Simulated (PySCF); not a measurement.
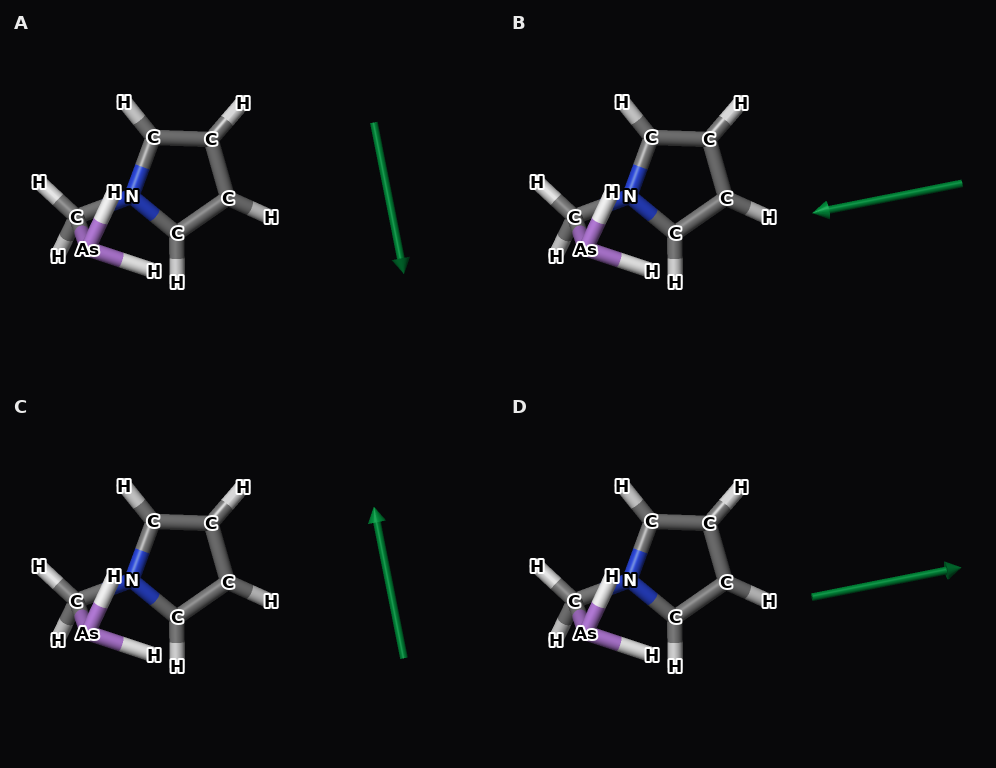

The same molecule four times, each with an arrow. Geometry: a frame of a GFN2-xTB molecular-dynamics simulation, not a minimum. Properties computed with PBE0/pcSseg-1, gas phase (PySCF 2.14.0).

> Which arrow points along the dipole moment, from the negative to the positive end?

B. The dipole moment is 1.28 D.

The PBE0/pcSseg-1 NMR shielding run behind this (15 atoms in its input) took 80 s of wall time on one thread (processor not recorded).
